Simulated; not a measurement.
# Scatterers in a linear Hg chain, part 4 of 6

Wanted: T(E), conductance and thermopower of the chain with each of a few defects.

DFT PBE, plane waves, PAW; relaxation of a chain's period (the session's first sound run).

So far. Step 4 (Relaxation of the scattering region, 13 atoms, spin …): The largest force component on a free atom ends at 0.006 eV/Å, under the limit of 0.03. Mn ends nearest to Hg at 3.01 Å and Hg at 3.02 Å; its sphere holds +4.66 μB. 5 atoms of the wire itself, hydrogen apart, moved by over 0.45 Å, up to 0.78 Å. Step 5 (Transmission between the leads, 13 atoms, spin …): The conductance is 2.0e-23 G₀, with 0 spin-up and 0 spin-down channels open in the lead.

## (6) Relaxing the junction, 15 atoms, spin none, defect HH set into the chain

This step: DFT PBE, plane waves, PAW; relaxation of a junction in a chain, ends held.

System of this step: linear Hg chain, HH set into the chain. The cell holds 15 atoms: 13 Hg and 2 H. Cell: a = 7.500 Å, b = 7.500 Å, c = 47.465 Å, α = 90.0°, β = 90.0°, γ = 90.0°. Regions: held atoms, 7 atoms (7 Hg); free atoms, 8 atoms (6 Hg and 2 H). Vacuum lies along a and b. The structure's axis is c.

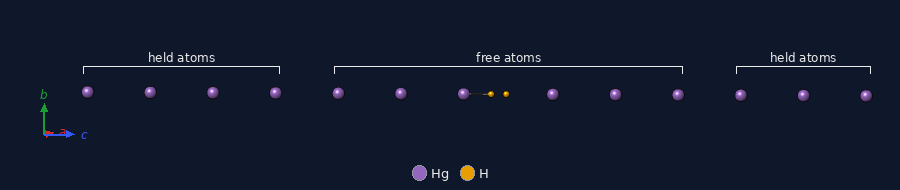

The cell of this step (mercury purple, hydrogen orange).

8 atoms at the defect are free to relax, while 7 stay where the perfect chain has them, so that the ends still repeat as a lead.

The input, input.yaml:

```yaml
crystal:
  lattice:
    - [7.5, 0.0, 0.0]
    - [0.0, 7.5, 0.0]
    - [0.0, 0.0, 47.4653085135]
  atoms:
    - { symbol: Hg, position: [0.5, 0.5, 0.0] }
    - { symbol: Hg, position: [0.5, 0.5, 0.074505441] }
    - { symbol: Hg, position: [0.5, 0.5, 0.149010882] }
    - { symbol: Hg, position: [0.5, 0.5, 0.223516322] }
    - { symbol: Hg, position: [0.5, 0.5, 0.298021763] }
    - { symbol: Hg, position: [0.5, 0.5, 0.372527204] }
    - { symbol: Hg, position: [0.5, 0.5, 0.447032645] }
    - { symbol: Hg, position: [0.5, 0.5, 0.552967355] }
    - { symbol: Hg, position: [0.5, 0.5, 0.627472796] }
    - { symbol: Hg, position: [0.5, 0.5, 0.701978237] }
    - { symbol: Hg, position: [0.5, 0.5, 0.776483678] }
    - { symbol: Hg, position: [0.5, 0.5, 0.850989118] }
    - { symbol: Hg, position: [0.5, 0.5, 0.925494559] }
    - { symbol: H, position: [0.5, 0.5, 0.479656471] }
    - { symbol: H, position: [0.5, 0.5, 0.497564287] }
kpoints:
  mp_grid: { grid: [1, 1, 2] }
scf:
  occupations: { method: fermi_dirac, width: 0.05 }
hamiltonian:
  xc: pbe
relax:
  constraints: [{ sites: [0, 1, 2, 3, 10, 11, 12] }]
  f_tol: 0.03
  max_steps: 40
```

Command:

```console
> dft run input.yaml --threads 4 --pin off --max-ram 8192MiB --backend cpu --events-out ev --progress --plain --runs-dir out
```

Numbers of over 12 decimals in the logs are rounded to 6 here.

The program printed:

```text
[...]
Crystal: 15 atoms, lattice volume = 2669.924 Å³
Basis set: ecut = 420 eV, 52207 PW (Γ), exchange–correlation on 108×108×640 points (8 copies of the dense FFT grid, shifted against one another)
Bands: 158, of which v1, the nominal top of the filled ones, is band 131 counted from 1 (130 counted from 0)
Symmetry: 8 space group operations
[...]
k-points: 2
[...]
SCF iter   1: F=—  HF=-179603.460347 eV  |F-HF|=—  |Δ(HF+E_count)|=         —  Δρ=9.87e-4  dr2=3.97e-2  ethr=1.77e-3  ⟨swp⟩=10.5  Hψ=1471  notcnv=0
[...]
SCF iter   6: F=-179603.483033 eV  HF=-179603.483035 eV  |F-HF|=2.21e-6  |Δ(HF+E_count)|=   1.03e-5  Δρ=8.63e-6  dr2=3.55e-6  ethr=8.59e-9  ⟨swp⟩=5.0  Hψ=1010  notcnv=0
SCF 1 converged in 6 iterations: F = -179603.483033 eV  dr2 = 3.55e-6
[...]
relax step   1: F+E_penalty+E_count = -179603.48303250 eV  Δ(F+E_penalty+E_count) = +0.000e0 eV  max|allowed force component| = 5.211e0 eV/Å  Δτ_max = 0.0000 Å  (6 SCF iters, dr2 threshold 2.25e-5 eV, accepted)
[...]
SCF iter   5: F=-179604.366199 eV  HF=-179604.366207 eV  |F-HF|=8.12e-6  |Δ(HF+E_count)|=   1.58e-5  Δρ=1.53e-5  dr2=9.70e-6  ethr=3.82e-8  ⟨swp⟩=3.0  Hψ=1036  notcnv=0
SCF 2 converged in 5 iterations: F = -179604.366199 eV  dr2 = 9.70e-6
relax step   2: F+E_penalty+E_count = -179604.36619875 eV  Δ(F+E_penalty+E_count) = -8.832e-1 eV  max|allowed force component| = 2.691e0 eV/Å  Δτ_max = 0.1523 Å  (5 SCF iters, dr2 threshold 1.00e-4 eV, accepted)
SCF iter   1: F=—  HF=-179604.828200 eV  |F-HF|=—  |Δ(HF+E_count)|=         —  Δρ=2.94e-3  dr2=1.45e-1  ethr=5.07e-4  ⟨swp⟩=5.5  Hψ=959  notcnv=0  defer=31
[...]
SCF iter   5: F=-179604.788705 eV  HF=-179604.788712 eV  |F-HF|=6.96e-6  |Δ(HF+E_count)|=   2.70e-5  Δρ=1.74e-5  dr2=1.20e-5  ethr=3.82e-8  ⟨swp⟩=2.0  Hψ=1024  notcnv=0
SCF 3 converged in 5 iterations: F = -179604.788705 eV  dr2 = 1.20e-5
relax step   3: F+E_penalty+E_count = -179604.78870515 eV  Δ(F+E_penalty+E_count) = -4.225e-1 eV  max|allowed force component| = 6.863e-1 eV/Å  Δτ_max = 0.1990 Å  (5 SCF iters, dr2 threshold 1.00e-4 eV, accepted)
[...]
relax step   4: F+E_penalty+E_count = -179604.89402589 eV  Δ(F+E_penalty+E_count) = -1.053e-1 eV  max|allowed force component| = 2.862e-1 eV/Å  Δτ_max = 0.1353 Å  (5 SCF iters, dr2 threshold 3.06e-5 eV, accepted)
[...]
relax step   5: F+E_penalty+E_count = -179604.95138585 eV  Δ(F+E_penalty+E_count) = -5.736e-2 eV  max|allowed force component| = 1.017e-1 eV/Å  Δτ_max = 0.2000 Å  (6 SCF iters, dr2 threshold 5.33e-6 eV, accepted)
[...]
relax step   6: F+E_penalty+E_count = -179604.96255303 eV  Δ(F+E_penalty+E_count) = -1.117e-2 eV  max|allowed force component| = 6.895e-2 eV/Å  Δτ_max = 0.1205 Å  (6 SCF iters, dr2 threshold 1.30e-6 eV, accepted)
[...]
relax step   7: F+E_penalty+E_count = -179604.96351202 eV  Δ(F+E_penalty+E_count) = -9.590e-4 eV  max|allowed force component| = 5.560e-2 eV/Å  Δτ_max = 0.0472 Å  (6 SCF iters, accepted)
[...]
relax step   8: F+E_penalty+E_count = -179604.96372062 eV  Δ(F+E_penalty+E_count) = -2.086e-4 eV  max|allowed force component| = 6.595e-3 eV/Å  Δτ_max = 0.0176 Å  (4 SCF iters, dr2 threshold 1.42e-6 eV, accepted)
[...]
SCF iter   3: F=-179604.963721 eV  HF=-179604.963721 eV  |F-HF|=1.58e-8  |Δ(HF+E_count)|=   1.49e-7  Δρ=1.04e-6  dr2=5.74e-8  ethr=3.82e-11  ⟨swp⟩=4.0  Hψ=970  notcnv=0
SCF 9 converged in 3 iterations: F = -179604.963721 eV  dr2 = 5.74e-8
relax step   9: F+E_penalty+E_count = -179604.96372079 eV  Δ(F+E_penalty+E_count) = -1.700e-7 eV  max|allowed force component| = 7.031e-3 eV/Å  Δτ_max = 0.0000 Å  (3 SCF iters, accepted)
SCF converged after 3 iterations
Free energy (F): -179604.963721 eV
[...]
Internal energy: -179604.963721 eV  (E = F + TS)
E sigma→0 (E₀):  -179604.963721 eV
Fermi energy:    -1.742334 eV
[...]
--- Forces (eV/Å), atoms counted from 1 ---
  atom   1  Hg    -0.00000000     0.00000000     0.00000188
  atom   2  Hg    -0.00000000     0.00000000     0.00026832
  atom   3  Hg    -0.00000000     0.00000000     0.00309530
  atom   4  Hg    -0.00000000     0.00000000    -0.08019433
  atom   5  Hg     0.00000000     0.00000000     0.00009855
  atom   6  Hg    -0.00000000     0.00000000     0.00025610
  atom   7  Hg     0.00000000     0.00000000     0.00077865
  atom   8  Hg     0.00000000     0.00000000     0.00166609
  atom   9  Hg    -0.00000000     0.00000000     0.00130754
  atom  10  Hg    -0.00000000     0.00000000     0.00087759
  atom  11  Hg    -0.00000000     0.00000000     0.07230785
  atom  12  Hg    -0.00000000     0.00000000    -0.00285422
  atom  13  Hg    -0.00000000     0.00000000    -0.00024455
  atom  14  H     -0.00000000     0.00000000     0.00703135
  atom  15  H     -0.00000000     0.00000000    -0.00453222
  max |Σ_I F_I| component: 1.36e-4 eV/Å
--- Relaxed structure (9 steps of the walk, 9 accepted, 0 SCFs on fresh bases) ---
  F+E_penalty+E_count = -179604.96372079 eV   max|allowed force component| = 7.031e-3 eV/Å
  atoms:
    - { symbol: Hg, position: [0.5, 0.5, 0.0] }
    - { symbol: Hg, position: [0.5, 0.5, 0.074505441] }
    - { symbol: Hg, position: [0.5, 0.5, 0.149010882] }
    - { symbol: Hg, position: [0.5, 0.5, 0.223516322] }
    - { symbol: Hg, position: [0.5, 0.5, 0.292840] }
    - { symbol: Hg, position: [0.5, 0.5, 0.362121] }
    - { symbol: Hg, position: [0.5, 0.5, 0.431933] }
    - { symbol: Hg, position: [0.5, 0.5, 0.567242] }
    - { symbol: Hg, position: [0.5, 0.5, 0.637276] }
    - { symbol: Hg, position: [0.5, 0.5, 0.706839] }
    - { symbol: Hg, position: [0.5, 0.5, 0.776484] }
    - { symbol: Hg, position: [0.5, 0.5, 0.850989118] }
    - { symbol: Hg, position: [0.5, 0.5, 0.925495] }
    - { symbol: H, position: [0.5, 0.5, 0.491540] }
    - { symbol: H, position: [0.5, 0.5, 0.507458] }
```

It took 88 s on 4 threads of Intel Xeon Platinum 8259CL at 2.50GHz (Skylake/Cascade Lake), shared host; peak memory 3.7 GiB; 5.5 min of CPU time.

Step by step:

| step | energy less that of the first step (eV) | largest force component (eV/Å) |
| --- | --- | --- |
| 1 | 0.0000 | 5.2115 |
| 2 | -0.8832 | 2.6913 |
| 3 | -1.3057 | 0.6863 |
| 4 | -1.4110 | 0.2862 |
| 5 | -1.4684 | 0.1017 |
| 6 | -1.4795 | 0.0690 |
| 7 | -1.4805 | 0.0556 |
| 8 | -1.4807 | 0.0066 |
| 9 | -1.4807 | 0.0070 |

The run keeps the 8 symmetry operations that it works with, so distortions that break them were not tested.

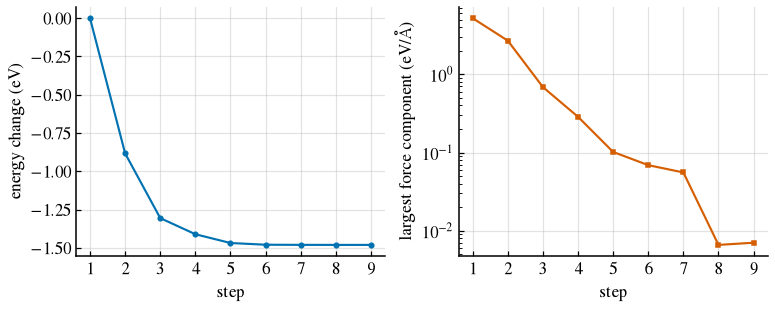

Energy and largest force along the relaxation.

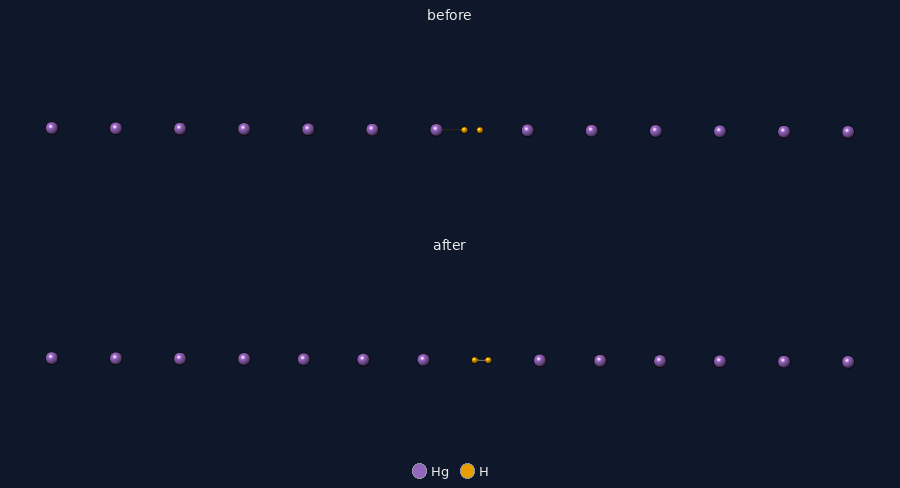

Before and after, at one scale.

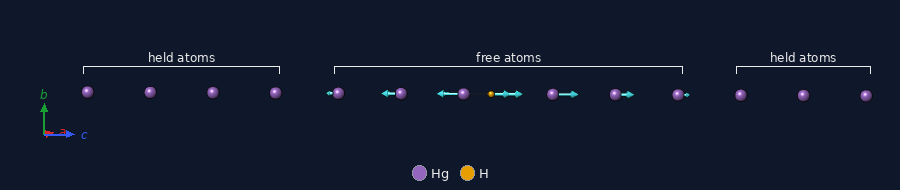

Displacements in the relaxation, exaggerated; the longest in the cell stands for 0.72 Å.

The atoms that moved most (Å):

| atom | dx | dy | dz | length |
| --- | --- | --- | --- | --- |
| Hg7 | 0.000 | 0.000 | -0.717 | 0.717 |
| Hg8 | 0.000 | 0.000 | 0.678 | 0.678 |
| H14 | 0.000 | 0.000 | 0.564 | 0.564 |
| Hg6 | 0.000 | 0.000 | -0.494 | 0.494 |
| H15 | 0.000 | 0.000 | 0.470 | 0.470 |
| Hg9 | 0.000 | 0.000 | 0.465 | 0.465 |
| Hg5 | 0.000 | 0.000 | -0.246 | 0.246 |
| Hg10 | 0.000 | 0.000 | 0.231 | 0.231 |

The largest force component on a free atom ends at 0.007 eV/Å, under the limit of 0.03. The first H ends nearest to H at 0.76 Å. 4 atoms of the wire itself, hydrogen apart, moved by over 0.45 Å, up to 0.72 Å.

## (7) Transmission between the leads, 15 atoms, spin none, defect HH set into the chain

This step: DFT PBE, plane waves, PAW; transmission of a junction in a chain.

The transmission is computed for this geometry, without spin, unlike the transmission run before.

The input, input.yaml:

```yaml
crystal:
  lattice:
    - [7.5, 0.0, 0.0]
    - [0.0, 7.5, 0.0]
    - [0.0, 0.0, 47.4653085135]
  atoms:
    - { symbol: Hg, position: [0.5, 0.5, 0.0] }
    - { symbol: Hg, position: [0.5, 0.5, 0.074505441] }
    - { symbol: Hg, position: [0.5, 0.5, 0.149010882] }
    - { symbol: Hg, position: [0.5, 0.5, 0.223516322] }
    - { symbol: Hg, position: [0.5, 0.5, 0.2928402038] }
    - { symbol: Hg, position: [0.5, 0.5, 0.3621213793] }
    - { symbol: Hg, position: [0.5, 0.5, 0.4319326147] }
    - { symbol: Hg, position: [0.5, 0.5, 0.5672419117] }
    - { symbol: Hg, position: [0.5, 0.5, 0.6372755611] }
    - { symbol: Hg, position: [0.5, 0.5, 0.7068392863] }
    - { symbol: Hg, position: [0.5, 0.5, 0.776483678] }
    - { symbol: Hg, position: [0.5, 0.5, 0.850989118] }
    - { symbol: Hg, position: [0.5, 0.5, 0.925494559] }
    - { symbol: H, position: [0.5, 0.5, 0.4915400543] }
    - { symbol: H, position: [0.5, 0.5, 0.5074583968] }
kpoints:
  mp_grid: { grid: [1, 1, 3] }
scf:
  occupations: { method: fermi_dirac, width: 0.05 }
hamiltonian:
  xc: pbe
output:
  transmission:
    e_range: [-2, 2]
    de: 0.035
    kmesh: [1, 1]
    reduced_basis: true
    leads: [[12, 0]]
  dos: { projected: true, e_range: [-4, 3] }
  write_potential: true
  write_density: true
  volumetric_format: npy
```

The program printed:

```text
[...]
Crystal: 15 atoms, lattice volume = 2669.924 Å³
Basis set: ecut = 420 eV, 52207 PW (Γ)
Bands: 158, of which v1, the nominal top of the filled ones, is band 131 counted from 1 (130 counted from 0)
Symmetry: 8 space group operations
[...]
k-points: 2 of 3 (time reversal used)
[...]
SCF iter   1: F=—  HF=-179604.957151 eV  |F-HF|=—  |Δ(HF+E_count)|=         —  Δρ=4.65e-4  dr2=1.22e-2  ethr=1.77e-3  ⟨swp⟩=14.0  Hψ=1660  notcnv=0  defer=2
[...]
SCF iter   7: F=-179604.963907 eV  HF=-179604.963907 eV  |F-HF|=2.12e-9  |Δ(HF+E_count)|=   7.40e-8  Δρ=8.14e-7  dr2=1.76e-8  ethr=3.82e-11  ⟨swp⟩=18.5  Hψ=1744  notcnv=0
SCF 1 converged in 7 iterations: F = -179604.963907 eV  dr2 = 1.76e-8
[...]
transmission: 60 of 360 steps passed
transmission: 120 of 360 steps passed
[...]
transmission: 360 of 360 steps passed
WARN: The output density's exchange-correlation potential varies sharply where the density is thin. Do not read a vacuum level from v_tot or v_xc, or from such a field of the output density. On a cell that repeats whose density bears no net charge and no dipole along the vacuum's axis use v_es (v_loc + v_h of the components); under efield.dipole_correction with no amplitude use v_es + v_field, which holds any externa [...]
Second SCF, for the conductance: iteration 1, dr2 2.797e-8 eV
Second SCF, for the conductance: iteration 2, dr2 1.170e-8 eV
Second SCF, for the conductance: iteration 3, dr2 2.375e-9 eV
transmission: 60 of 360 steps passed
transmission: 120 of 360 steps passed
[...]
transmission: 360 of 360 steps passed
SCF converged after 7 iterations
Free energy (F): -179604.963907 eV
[...]
Internal energy: -179604.963907 eV  (E = F + TS)
E sigma→0 (E₀):  -179604.963907 eV
Fermi energy:    -1.741996 eV
[...]
--- Band table (eV) ---
  k-point 0: bands = [... 127 lower, -4.1300, -3.7291, -3.4220, -3.2880, -0.2087, 0.0904, 0.4072, 0.4452, ... 23 higher]
  k-point 1: bands = [... 127 lower, -4.0902, -3.7596, -3.3852, -3.3105, -0.1745, 0.0015, 0.4466, 0.4466, ... 23 higher]
--- Transmission ---
  basis      : 497 plane waves across, 60 finite elements along
  points     : 1, standing for a mesh of 1 x 1
[...]
filled         : 53.4 meV over the level at which it is neutral
    channels       : 0.000000e0 a spin
[...]
slowest decay  : 0.1837 /Å at (0.0000, 0.0000)
  junction   : crystal 0 to crystal 0, 1.77 to 45.70 Å
    transmission   : 0.000000e0 a spin
    error estimate : 0.000000e0 a spin from the reduction of the transverse basis, at the most 3.963820e-4 at 1.535000 eV
    conductance    : 1.7056e-12 S/m² at 300 K (1.7270e-12 on every other energy)
[...]
resistance     : 2.7858e23 Ω µm² beyond half of each lead's own
```

Elapsed: 2.3 min, on 4 threads; peak memory 4.4 GiB.

This step gave:

* transmission at the energy nearest the Fermi level, one spin: 0
* step of the lead's Hamiltonian: 1.9 meV
* slowest decay in the lead at the energy nearest the Fermi level: 0.1837 Å⁻¹
* conductance of the junction: 1.24e-26 G₀

The transmission, one spin by energy, zero at the Fermi level:

| energy (eV) | transmission, one spin |
| --- | --- |
| -2.000 | 0.0295 |
| -1.790 | 0.0316 |
| -1.615 | 0 |
| -1.405 | 0 |
| -1.195 | 0 |
| -0.985 | 0 |
| -0.810 | 0 |
| -0.600 | 0 |
| -0.390 | 0 |
| -0.215 | 0 |
| -0.005 | 0 |
| 0.205 | 0 |
| 0.415 | 0 |
| 0.590 | 0 |
| 0.800 | 0 |
| 1.010 | 0 |
| 1.185 | 0 |
| 1.395 | 0 |
| 1.535 | 0.592 |
| 1.605 | 0.461 |
| 1.815 | 0.252 |

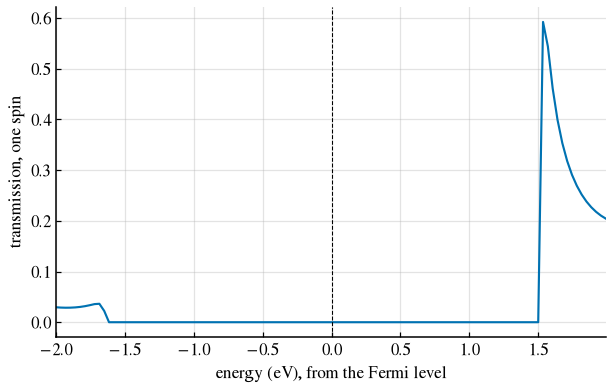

Transmission, one spin, plotted against energy.

The open channels of the lead, one spin by energy, zero at the Fermi level:

| energy (eV) | open channels of the lead, one spin |
| --- | --- |
| -2.000 | 1 |
| -1.510 | 0 |

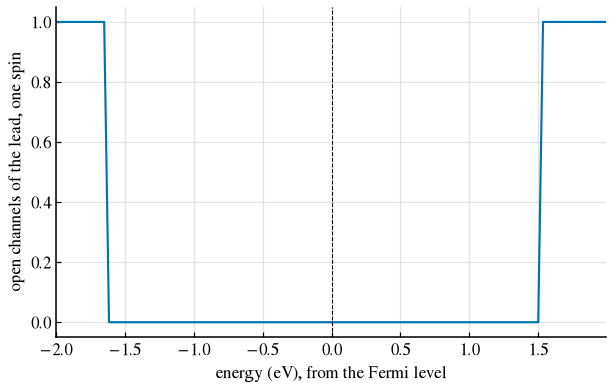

Open channels of the lead, one spin, plotted against energy.

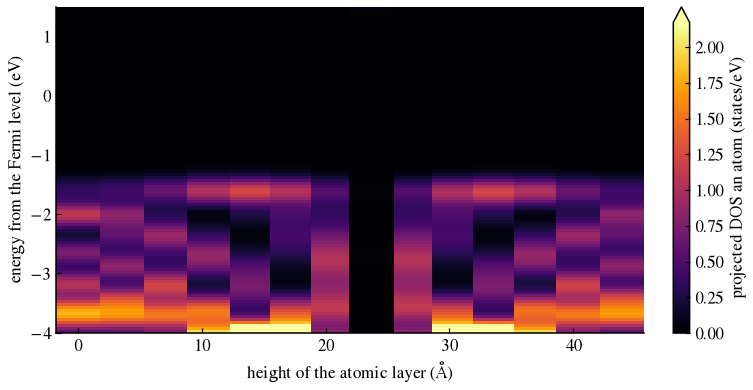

Projected DOS an atom over height of the atomic layer and energy from the Fermi level. Layers: Hg Hg Hg Hg Hg Hg Hg H H Hg Hg Hg Hg Hg Hg (hydrogen named only where alone); broadened by a Gaussian of 0.15 eV, since few k-points sample the long cell.

The conductance is 1.2e-26 G₀, with 0 channels a spin open in the lead. The lead's Hamiltonian steps by 1.9 meV, which the program lets pass, though it counts in the error estimate. The largest term of the program's error estimate is 87 %.

(Part 4 of 6 ends here.)

[Logs are printed without paths, hosts, clocks, repeated set-up lines and the standing remarks that a program may print on its own settings, such as how far it seeks lower states.]

[Hosts, paths, dates, database ids (printed as entryN), source tags and the programs' standing remarks are cut or masked in the printed files.]
